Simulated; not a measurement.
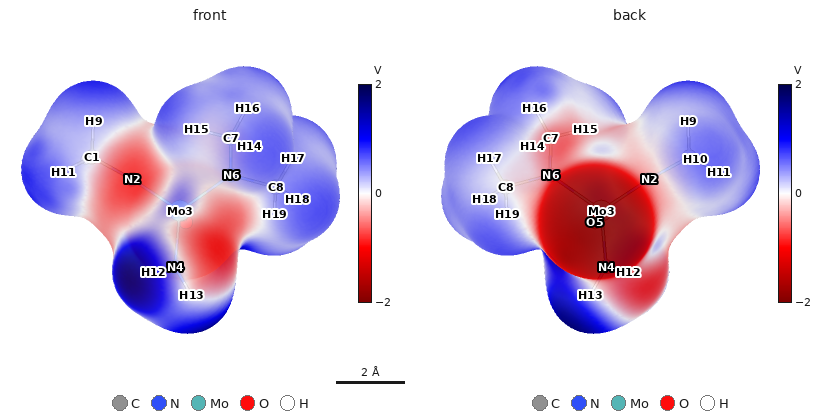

Figure. C$_{3}$H$_{11}$MoN$_{3}$O (SMILES C[N]=[Mo]([NH2])(=[O])[N](C)C). The electrostatic potential painted on the density surface at 0.002 e/bohr³, seen from the front and from behind; red is negative and blue positive.

Geometry: PBE0-D4/def2-TZVP; core potentials replace the inner electrons of Mo.

Level of theory: RKS PBE0-D4/def2-TZVPP.

```yaml
atoms:
  - { symbol: C, position_ang: [-1.9641, -1.7132, -1.7035] }
  - { symbol: N, position_ang: [-1.0399, -1.2406, -0.7331] }
  - { symbol: Mo, position_ang: [0.5670, -0.7497, -0.2928] }
  - { symbol: N, position_ang: [1.1375, -1.9631, 1.1239] }
  - { symbol: O, position_ang: [1.6782, -0.7826, -1.5717] }
  - { symbol: N, position_ang: [0.4023, 1.0631, 0.3652] }
  - { symbol: C, position_ang: [-0.7931, 1.7403, 0.7974] }
  - { symbol: C, position_ang: [1.5965, 1.8598, 0.5239] }
  - { symbol: H, position_ang: [-2.7944, -1.0053, -1.8060] }
  - { symbol: H, position_ang: [-1.5024, -1.8507, -2.6875] }
  - { symbol: H, position_ang: [-2.3895, -2.6705, -1.3820] }
  - { symbol: H, position_ang: [0.5304, -2.5824, 1.6351] }
  - { symbol: H, position_ang: [2.1066, -2.1311, 1.3473] }
  - { symbol: H, position_ang: [-0.7513, 1.9731, 1.8708] }
  - { symbol: H, position_ang: [-1.6683, 1.1181, 0.6168] }
  - { symbol: H, position_ang: [-0.9193, 2.6902, 0.2589] }
  - { symbol: H, position_ang: [1.5036, 2.8125, -0.0151] }
  - { symbol: H, position_ang: [1.7869, 2.0873, 1.5819] }
  - { symbol: H, position_ang: [2.4715, 1.3404, 0.1269] }
```

Q: Where is the surface potential most negative and most positive?

A: The most negative region (about −1.9 V, or −44 kcal/mol for a unit charge) lies over O5, the most positive (about +1.7 V, or +39 kcal/mol for a unit charge) over H12 and H13. O5 is a likely acceptor of a hydrogen bond.

Time and hardware: the PBE0-D4/def2-TZVPP single point behind this (19 atoms in its input) took 5.5 s of wall time on one NVIDIA H100 GPU, with 4 threads of AMD EPYC 7R13. Launch command: `dft run in.yaml --threads 4 --pin off --events-out ev --progress --plain --max-ram 66560MiB --backend cuda --devices 0, --max-vram 37GiB`. The host and GPU were shared, and the program was a development build.
